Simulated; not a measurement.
# La on Pt(111): change of the work function, part 2 of 4

Wanted: Δφ(θ) for La/Pt(111), starting from the fcc site.

Plane-wave DFT, PBE, built-in PAW.

So far, work function, upper face (eV): step 2 (the clean slab) 5.70.

### 3. Adsorbate added, k-mesh 4×4×1, coverage 0.111 ML

System of this step: La/Pt(111). The cell holds 37 atoms: 36 Pt and 1 La. Its edges and angles: a = 8.316 Å, b = 8.316 Å, c = 28.055 Å, α = 90.0°, β = 90.0°, γ = 60.0°. Vacuum lies along c.

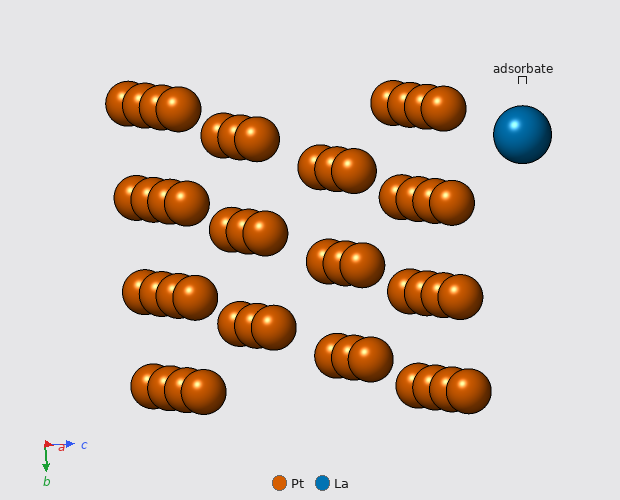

The cell of this step (platinum orange, lanthanum blue). Some periodic images of atoms are drawn too.

The clean slab as it ended is repeated in the plane and the adsorbate is set on one face; the cell's size fixes the coverage, and the k-mesh shrinks with it to keep the sampling density about even. Adsorbate and upper layers relax, since the dipole depends on the height.

Input file input.yaml:

```yaml
crystal:
  lattice:
    - [8.3155757468, 1.0e-10, 0.0]
    - [4.1577878733, 7.2014998438, 0.0]
    - [0.0, 0.0, 28.0551467271]
  atoms:
    - { symbol: Pt, position: [0.0, 0.0, 0.3207967539] }
    - { symbol: Pt, position: [0.1111111111, 0.1111111111, 0.4014669096] }
    - { symbol: Pt, position: [0.2222222222, 0.2222222222, 0.4836892383] }
    - { symbol: Pt, position: [0.0, 0.0, 0.566936741] }
    - { symbol: Pt, position: [0.0, 0.3333333333, 0.3207967539] }
    - { symbol: Pt, position: [0.1111111111, 0.4444444444, 0.4014669096] }
    - { symbol: Pt, position: [0.2222222222, 0.5555555556, 0.4836892383] }
    - { symbol: Pt, position: [0.0, 0.3333333333, 0.566936741] }
    - { symbol: Pt, position: [0.0, 0.6666666667, 0.3207967539] }
    - { symbol: Pt, position: [0.1111111111, 0.7777777778, 0.4014669096] }
    - { symbol: Pt, position: [0.2222222222, 0.8888888889, 0.4836892383] }
    - { symbol: Pt, position: [0.0, 0.6666666667, 0.566936741] }
    - { symbol: Pt, position: [0.3333333333, 0.0, 0.3207967539] }
    - { symbol: Pt, position: [0.4444444444, 0.1111111111, 0.4014669096] }
    - { symbol: Pt, position: [0.5555555556, 0.2222222222, 0.4836892383] }
    - { symbol: Pt, position: [0.3333333333, 0.0, 0.566936741] }
    - { symbol: Pt, position: [0.3333333333, 0.3333333333, 0.3207967539] }
    - { symbol: Pt, position: [0.4444444444, 0.4444444444, 0.4014669096] }
    - { symbol: Pt, position: [0.5555555556, 0.5555555556, 0.4836892383] }
    - { symbol: Pt, position: [0.3333333333, 0.3333333333, 0.566936741] }
    - { symbol: Pt, position: [0.3333333333, 0.6666666667, 0.3207967539] }
    - { symbol: Pt, position: [0.4444444444, 0.7777777778, 0.4014669096] }
    - { symbol: Pt, position: [0.5555555556, 0.8888888889, 0.4836892383] }
    - { symbol: Pt, position: [0.3333333333, 0.6666666667, 0.566936741] }
    - { symbol: Pt, position: [0.6666666667, 0.0, 0.3207967539] }
    - { symbol: Pt, position: [0.7777777778, 0.1111111111, 0.4014669096] }
    - { symbol: Pt, position: [0.8888888889, 0.2222222222, 0.4836892383] }
    - { symbol: Pt, position: [0.6666666667, 0.0, 0.566936741] }
    - { symbol: Pt, position: [0.6666666667, 0.3333333333, 0.3207967539] }
    - { symbol: Pt, position: [0.7777777778, 0.4444444444, 0.4014669096] }
    - { symbol: Pt, position: [0.8888888889, 0.5555555556, 0.4836892383] }
    - { symbol: Pt, position: [0.6666666667, 0.3333333333, 0.566936741] }
    - { symbol: Pt, position: [0.6666666667, 0.6666666667, 0.3207967539] }
    - { symbol: Pt, position: [0.7777777778, 0.7777777778, 0.4014669096] }
    - { symbol: Pt, position: [0.8888888889, 0.8888888889, 0.4836892383] }
    - { symbol: Pt, position: [0.6666666667, 0.6666666667, 0.566936741] }
    - { symbol: La, position: [0.1111111111, 0.1111111111, 0.6792032461] }
kpoints:
  mp_grid: { grid: [4, 4, 1] }
hamiltonian:
  xc: pbe
scf:
  occupations: { method: fermi_dirac, width: 0.1 }
  convergence: { dr2_threshold: 1.0e-08 }
efield:
  axis: 3
  dipole_correction: true
  ramp_position: 0.97
  ramp_width: 0.06
relax:
  f_tol: 0.02
  max_steps: 60
  constraints:
    - { sites: [0, 1, 4, 5, 8, 9, 12, 13, 16, 17, 20, 21, 24, 25, 28, 29, 32, 33] }
output:
  write_potential: true
  write_density: true
  volumetric_format: npy
```

Launch:

```bash
> dft run input.yaml --threads 4 --pin off --max-ram 16384MiB --backend cpu --events-out ev --progress --plain --runs-dir out
```

Numbers of over 12 decimals in the logs are rounded to 6 here.

The log of the run:

```text
[...]
Crystal: 37 atoms, lattice volume = 1680.072 Å³
Basis set: ecut = 420 eV, 32841 PW (Γ), exchange–correlation on 120×120×384 points (8 copies of the dense FFT grid, shifted against one another)
Bands: 396, of which v1, the nominal top of the filled ones, is band 330 counted from 1 (329 counted from 0)
Symmetry: 6 space group operations
[...]
k-points: 4 of 16 (time reversal used)
[...]
SCF iter   1: F=—  HF=-457069.458402 eV  |F-HF|=—  |Δ(HF+E_count)|=         —  Δρ=2.73e-2  dr2=5.43e1  ethr=1.77e-3  p=1.018 e·Å  D=1.10e-1 V/Å  ΔV_dip=-3.08 eV  dr2_dipole=4.93e0  V_vac-E_F(+/−)=2.14/5.22 eV  ⟨swp⟩=7.2  Hψ=6254  notcnv=0  defer=53
[...]
SCF iter  15: F=-457069.137898 eV  HF=-457069.137898 eV  |F-HF|=2.97e-9  |Δ(HF+E_count)|=   1.19e-8  Δρ=2.64e-7  dr2=6.63e-9  ethr=1.52e-12  p=1.062 e·Å  D=1.14e-1 V/Å  ΔV_dip=-3.21 eV  dr2_dipole=6.33e-10  V_vac-E_F(+/−)=2.45/5.66 eV  ⟨swp⟩=7.2  Hψ=9771  notcnv=0
SCF 1 converged in 15 iterations: F = -457069.137898 eV  dr2 = 6.63e-9
[...]
relax step   1: F+E_penalty+E_count = -457069.13789812 eV  Δ(F+E_penalty+E_count) = +0.000e0 eV  max|allowed force component| = 3.717e0 eV/Å  Δτ_max = 0.0000 Å  (15 SCF iters, accepted)
[...]
SCF iter  11: F=-457070.071177 eV  HF=-457070.071177 eV  |F-HF|=3.78e-9  |Δ(HF+E_count)|=  8.15e-10  Δρ=5.32e-7  dr2=9.52e-9  ethr=1.52e-12  p=1.118 e·Å  D=1.20e-1 V/Å  ΔV_dip=-3.38 eV  dr2_dipole=4.33e-10  V_vac-E_F(+/−)=2.28/5.66 eV  ⟨swp⟩=8.0  Hψ=11161  notcnv=0
SCF 2 converged in 11 iterations: F = -457070.071177 eV  dr2 = 9.52e-9
[...]
relax step   2: F+E_penalty+E_count = -457070.07117744 eV  Δ(F+E_penalty+E_count) = -9.333e-1 eV  max|allowed force component| = 4.081e0 eV/Å  Δτ_max = 0.1949 Å  (11 SCF iters, accepted)
SCF iter   1: F=—  HF=-457071.069839 eV  |F-HF|=—  |Δ(HF+E_count)|=         —  Δρ=2.78e-3  dr2=1.70e-1  ethr=3.58e-4  p=1.118 e·Å  D=1.20e-1 V/Å  ΔV_dip=-3.38 eV  dr2_dipole=1.03e-3  V_vac-E_F(+/−)=2.29/5.67 eV  ⟨swp⟩=4.2  Hψ=3404  notcnv=0  defer=87
[...]
SCF iter  12: F=-457071.045028 eV  HF=-457071.045028 eV  |F-HF|=4.13e-9  |Δ(HF+E_count)|=   1.41e-8  Δρ=2.68e-7  dr2=3.11e-9  ethr=1.52e-12  p=1.164 e·Å  D=1.25e-1 V/Å  ΔV_dip=-3.52 eV  dr2_dipole=5.12e-11  V_vac-E_F(+/−)=2.14/5.66 eV  ⟨swp⟩=9.0  Hψ=10104  notcnv=0
SCF 3 converged in 12 iterations: F = -457071.045028 eV  dr2 = 3.11e-9
relax step   3: F+E_penalty+E_count = -457071.04502847 eV  Δ(F+E_penalty+E_count) = -9.739e-1 eV  max|allowed force component| = 4.049e0 eV/Å  Δτ_max = 0.1952 Å  (12 SCF iters, accepted)
[...]
relax step   4: F+E_penalty+E_count = -457071.87355020 eV  Δ(F+E_penalty+E_count) = -8.285e-1 eV  max|allowed force component| = 3.123e0 eV/Å  Δτ_max = 0.1923 Å  (11 SCF iters, accepted)
[...]
relax step   5: F+E_penalty+E_count = -457072.32441625 eV  Δ(F+E_penalty+E_count) = -4.509e-1 eV  max|allowed force component| = 6.421e-1 eV/Å  Δτ_max = 0.1992 Å  (12 SCF iters, accepted)
[...]
relax step   6: F+E_penalty+E_count = -457072.37361571 eV  Δ(F+E_penalty+E_count) = -4.920e-2 eV  max|allowed force component| = 3.337e-1 eV/Å  Δτ_max = 0.2000 Å  (13 SCF iters, accepted)
[...]
relax step   7: F+E_penalty+E_count = -457072.41809191 eV  Δ(F+E_penalty+E_count) = -4.448e-2 eV  max|allowed force component| = 7.496e-2 eV/Å  Δτ_max = 0.0668 Å  (12 SCF iters, accepted)
[...]
relax step   8: F+E_penalty+E_count = -457072.41906329 eV  Δ(F+E_penalty+E_count) = -9.714e-4 eV  max|allowed force component| = 2.977e-2 eV/Å  Δτ_max = 0.0070 Å  (9 SCF iters, accepted)
SCF iter   1: F=—  HF=-457072.420667 eV  |F-HF|=—  |Δ(HF+E_count)|=         —  Δρ=4.79e-5  dr2=1.89e-4  ethr=6.93e-8  p=1.019 e·Å  D=1.10e-1 V/Å  ΔV_dip=-3.08 eV  dr2_dipole=6.99e-5  V_vac-E_F(+/−)=2.57/5.65 eV  ⟨swp⟩=2.2  Hψ=2660  notcnv=0  defer=101
[...]
SCF iter   7: F=-457072.419103 eV  HF=-457072.419103 eV  |F-HF|=1.28e-8  |Δ(HF+E_count)|=   7.14e-8  Δρ=3.64e-7  dr2=5.62e-9  ethr=1.52e-12  p=1.021 e·Å  D=1.10e-1 V/Å  ΔV_dip=-3.08 eV  dr2_dipole=7.12e-11  V_vac-E_F(+/−)=2.57/5.65 eV  ⟨swp⟩=9.0  Hψ=10056  notcnv=0
SCF 9 converged in 7 iterations: F = -457072.419103 eV  dr2 = 5.62e-9
relax step   9: F+E_penalty+E_count = -457072.41910253 eV  Δ(F+E_penalty+E_count) = -3.925e-5 eV  max|allowed force component| = 1.776e-3 eV/Å  Δτ_max = 0.0016 Å  (7 SCF iters, accepted)
NSCF: frozen V_eff on 4 k-points
[...]
WARN: The output density's exchange-correlation potential varies sharply where the density is thin. Do not read a vacuum level from v_tot or v_xc, or from such a field of the output density. On a cell that repeats whose density bears no net charge and no dipole along the vacuum's axis use v_es (v_loc + v_h of the components); under efield.dipole_correction with no amplitude use v_es + v_field, which holds any externa [...]
SCF converged after 7 iterations
Free energy (F): -457072.419103 eV
[...]
Internal energy: -457070.541378 eV  (E = F + TS)
E sigma→0 (E₀):  -457071.480240 eV
Entropy (-TS):   -1.877724 eV (-50.749 meV/atom)
Fermi energy:    5.098083 eV
Dipole field:    D = 0.109942 V/Å  (p = 1.020777 e·Å, saw-weighted, corrected)
Work function:   Φ+ = 2.5690 eV   Φ− = 5.6535 eV
[...]
--- Forces (eV/Å), atoms counted from 1 ---
  atom   1  Pt     0.00881899     0.00509164    -0.49123566
  atom   2  Pt     0.00000000     0.00000000     0.62798054
  atom   3  Pt    -0.00004302    -0.00002484    -0.00005240
  atom   4  Pt     0.00009021     0.00005208     0.00045055
  atom   5  Pt     0.00000000    -0.01018329    -0.49123566
  atom   6  Pt     0.01029985     0.00881025     0.50937479
  atom   7  Pt     0.00021677    -0.00012515     0.00011498
  atom   8  Pt     0.00000000    -0.00010416     0.00045055
  atom   9  Pt     0.00321211    -0.00185451    -0.49462262
  atom  10  Pt    -0.00247997    -0.01332506     0.50937479
  atom  11  Pt    -0.00000000     0.00004968    -0.00005240
  atom  12  Pt     0.00020685    -0.00011943     0.00005593
  atom  13  Pt    -0.00881899     0.00509164    -0.49123566
  atom  14  Pt     0.01277982     0.00451481     0.50937479
  atom  15  Pt    -0.00000000     0.00025030     0.00011498
  atom  16  Pt    -0.00009021     0.00005208     0.00045055
  atom  17  Pt    -0.00157309    -0.00090823    -0.47054805
  atom  18  Pt     0.00000000     0.00000000     0.59545261
  atom  19  Pt    -0.00021677    -0.00012515     0.00011498
  atom  20  Pt    -0.00008069    -0.00004659    -0.00030362
  atom  21  Pt    -0.00000000     0.00181645    -0.47054805
  atom  22  Pt     0.00247997    -0.01332506     0.50937479
  atom  23  Pt    -0.00042289     0.00024416     0.00033653
  atom  24  Pt    -0.00000000     0.00009317    -0.00030362
  atom  25  Pt    -0.00000000     0.00370902    -0.49462262
  atom  26  Pt    -0.01277982     0.00451481     0.50937479
  atom  27  Pt     0.00004302    -0.00002484    -0.00005240
  atom  28  Pt    -0.00000000     0.00023885     0.00005593
  atom  29  Pt     0.00157309    -0.00090823    -0.47054805
  atom  30  Pt    -0.01029985     0.00881025     0.50937479
  atom  31  Pt     0.00000000    -0.00048832     0.00033653
  atom  32  Pt     0.00008069    -0.00004659    -0.00030362
  atom  33  Pt    -0.00321211    -0.00185451    -0.49462262
  atom  34  Pt     0.00000000     0.00000000     0.08948873
  atom  35  Pt     0.00042289     0.00024416     0.00033653
  atom  36  Pt    -0.00020685    -0.00011943     0.00005593
  atom  37  La    -0.00000000    -0.00000000    -0.00177630
  max |Σ_I F_I| component: 1.88e-5 eV/Å
--- Band table (eV) ---
  k-point 0: bands = [... 326 lower, 4.7029, 4.7128, 4.7128, 4.7219, 4.7219, 4.7353, 4.7842, 4.7842, ... 62 higher]
  k-point 1: bands = [... 326 lower, 4.9465, 4.9491, 5.0102, 5.0306, 5.0869, 5.1388, 5.1428, 5.1718, ... 62 higher]
  k-point 2: bands = [... 326 lower, 5.0621, 5.0675, 5.0775, 5.0906, 5.2961, 5.3544, 5.3722, 5.3806, ... 62 higher]
  k-point 3: bands = [... 326 lower, 5.0694, 5.1405, 5.1605, 5.1864, 5.1876, 5.2023, 5.2097, 5.2465, ... 62 higher]
--- Relaxed structure (9 steps of the walk, 9 accepted, 0 SCFs on fresh bases) ---
  F+E_penalty+E_count = -457072.41910253 eV   max|allowed force component| = 1.776e-3 eV/Å
  atoms:
    - { symbol: Pt, position: [1.1111113280699717e-11, 1.1111113280699722e-11, 0.320797] }
    - { symbol: Pt, position: [0.111111, 0.111111, 0.4014669096] }
    - { symbol: Pt, position: [0.222137, 0.222137, 0.484530] }
    - { symbol: Pt, position: [-0.00344059, -0.00344059, 0.569744] }
    - { symbol: Pt, position: [1.1111084274872951e-11, 0.333333, 0.320797] }
    - { symbol: Pt, position: [0.111111, 0.444444, 0.4014669096] }
    - { symbol: Pt, position: [0.222621, 0.555356, 0.484419] }
    - { symbol: Pt, position: [-0.00344059, 0.340215, 0.569744] }
    - { symbol: Pt, position: [-2.2222279572048365e-11, 0.666667, 0.320797] }
    - { symbol: Pt, position: [0.111111, 0.777778, 0.4014669096] }
    - { symbol: Pt, position: [0.222137, 0.889059, 0.484530] }
    - { symbol: Pt, position: [-0.000414961, 0.666874, 0.567997] }
    - { symbol: Pt, position: [0.333333, 1.111111328069972e-11, 0.320797] }
    - { symbol: Pt, position: [0.444444, 0.111111, 0.4014669096] }
    - { symbol: Pt, position: [0.555356, 0.222621, 0.484419] }
    - { symbol: Pt, position: [0.340215, -0.00344059, 0.569744] }
    - { symbol: Pt, position: [0.333333, 0.333333, 0.320797] }
    - { symbol: Pt, position: [0.444444, 0.444444, 0.4014669096] }
    - { symbol: Pt, position: [0.555356, 0.555356, 0.484419] }
    - { symbol: Pt, position: [0.334009, 0.334009, 0.568912] }
    - { symbol: Pt, position: [0.333333, 0.666667, 0.320797] }
    - { symbol: Pt, position: [0.444444, 0.777778, 0.4014669096] }
    - { symbol: Pt, position: [0.556014, 0.888659, 0.483540] }
    - { symbol: Pt, position: [0.334009, 0.665316, 0.568912] }
    - { symbol: Pt, position: [0.666667, -2.2222204306928902e-11, 0.320797] }
    - { symbol: Pt, position: [0.777778, 0.111111, 0.4014669096] }
    - { symbol: Pt, position: [0.889059, 0.222137, 0.484530] }
    - { symbol: Pt, position: [0.666874, -0.000414961, 0.567997] }
    - { symbol: Pt, position: [0.666667, 0.333333, 0.320797] }
    - { symbol: Pt, position: [0.777778, 0.444444, 0.4014669096] }
    - { symbol: Pt, position: [0.888659, 0.556014, 0.483540] }
    - { symbol: Pt, position: [0.665316, 0.334009, 0.568912] }
    - { symbol: Pt, position: [0.666667, 0.666667, 0.320797] }
    - { symbol: Pt, position: [0.777778, 0.777778, 0.4014669096] }
    - { symbol: Pt, position: [0.888659, 0.888659, 0.483540] }
    - { symbol: Pt, position: [0.666874, 0.666874, 0.567997] }
    - { symbol: La, position: [0.111111, 0.111111, 0.645836] }
```

It took 26 min on 4 threads of Arm Neoverse V1, shared host; peak memory 11 GiB; 77 min of CPU time.

The steps of the relaxation:

```csv
step,energy less that of the first step (eV),largest force component (eV/Å)
1,0.0000,3.7170
2,-0.9333,4.0806
3,-1.9071,4.0487
4,-2.7357,3.1232
5,-3.1865,0.6421
6,-3.2357,0.3337
7,-3.2802,0.0750
8,-3.2812,0.0298
9,-3.2812,0.0018
```

Forces are held to the 6 operations that the run works with; a distortion that breaks them can't arise in this run.

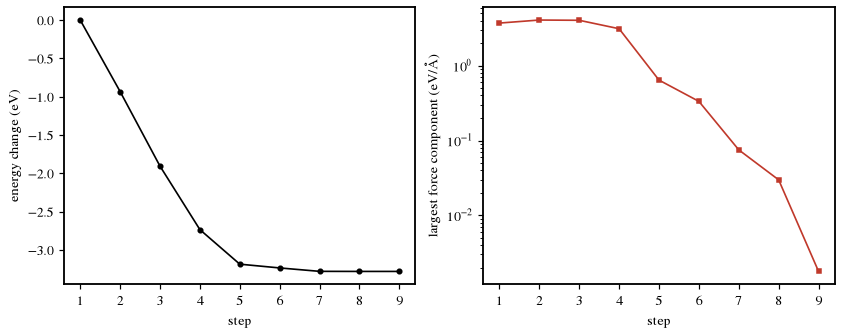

Energy and largest force along the relaxation.

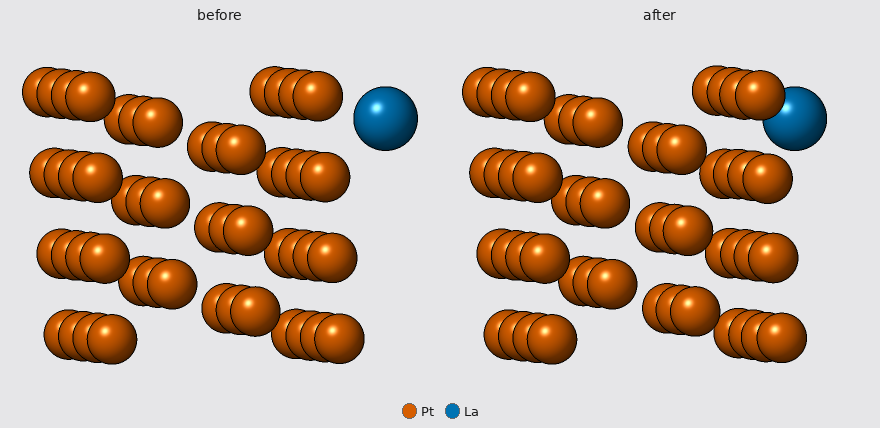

The structure before and after the relaxation, drawn at the same scale.

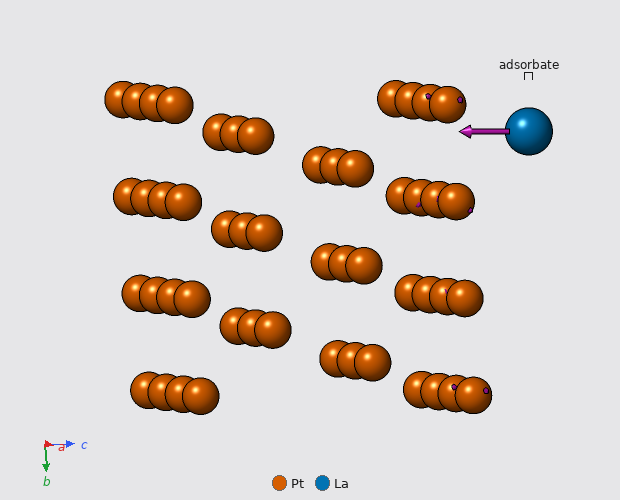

Displacements in the relaxation, exaggerated; the longest in the cell stands for 0.94 Å. Some periodic images of atoms are drawn too.

The atoms that moved most (Å):

```csv
atom,dx,dy,dz,length
La37,0.000,0.000,-0.936,0.936
Pt4,-0.043,-0.025,0.079,0.093
Pt16,0.043,-0.025,0.079,0.093
Pt8,0.000,0.050,0.079,0.093
Pt24,0.000,-0.010,0.055,0.056
Pt20,0.008,0.005,0.055,0.056
Pt32,-0.008,0.005,0.055,0.056
Pt36,0.003,0.001,0.030,0.030
```

Final coordinates:

```
Pt La
1.0
     8.31558    0.00000    0.00000
     4.15779    7.20150    0.00000
     0.00000    0.00000   28.05515
Pt La
36 1
Direct
  0.00000 0.00000 0.32080
  0.11111 0.11111 0.40147
  0.22214 0.22214 0.48453
  0.99656 0.99656 0.56974
  0.00000 0.33333 0.32080
  0.11111 0.44444 0.40147
  0.22262 0.55536 0.48442
  0.99656 0.34021 0.56974
  0.00000 0.66667 0.32080
  0.11111 0.77778 0.40147
  0.22214 0.88906 0.48453
  0.99959 0.66687 0.56800
  0.33333 0.00000 0.32080
  0.44444 0.11111 0.40147
  0.55536 0.22262 0.48442
  0.34021 0.99656 0.56974
  0.33333 0.33333 0.32080
  0.44444 0.44444 0.40147
  0.55536 0.55536 0.48442
  0.33401 0.33401 0.56891
  0.33333 0.66667 0.32080
  0.44444 0.77778 0.40147
  0.55601 0.88866 0.48354
  0.33401 0.66532 0.56891
  0.66667 0.00000 0.32080
  0.77778 0.11111 0.40147
  0.88906 0.22214 0.48453
  0.66687 0.99959 0.56800
  0.66667 0.33333 0.32080
  0.77778 0.44444 0.40147
  0.88866 0.55601 0.48354
  0.66532 0.33401 0.56891
  0.66667 0.66667 0.32080
  0.77778 0.77778 0.40147
  0.88866 0.88866 0.48354
  0.66687 0.66687 0.56800
  0.11111 0.11111 0.64584
```

Numbers from this step:

* energy at zero smearing: -457071.4802 eV
* work function, upper face: 2.569 eV
* work function, lower face: 5.653 eV
* dipole along the normal: 1.021 e·Å
* step between the vacuum levels: -3.084 eV

Running mean over 2.263 Å of the planar mean; the ramp of the sawtooth is left out. The electron's electrostatic potential energy less the Fermi level by z:

```csv
z (Å),electron's electrostatic potential energy less the Fermi level (eV)
4,5.65
6,5.59
8,-4.98
10,-12.1
12,-11.7
14,-11.7
16,-11.6
18,1.13
20,2.33
22,2.57
24,2.57
```

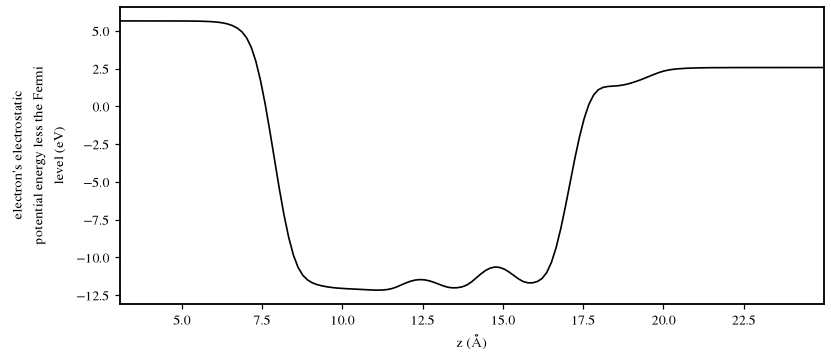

Electron's electrostatic potential energy less the Fermi level against z.

The relaxation took 9 steps and lowered the energy by 3.3 eV; the largest force on the free atoms ends at 0.0018 eV/Å.

The covered face has 2.57 eV, -3.13 eV against the clean one; the bare back face has moved by -0.02 eV, a measure of how thin the slab is.

[end of part 2 of 4]

[Logs are printed without paths, hosts, clocks, repeated set-up lines and the standing remarks that a program may print on its own settings, such as how far it seeks lower states.]

[Hosts, paths, dates, database ids (printed as entryN), source tags and the programs' standing remarks are cut or masked in the printed files.]

[Maps of the electrostatic potential energy from the program leave out the sawtooth potential of an applied field or a dipole correction, so their vacuum need not be flat; planar profiles and work functions include it.]
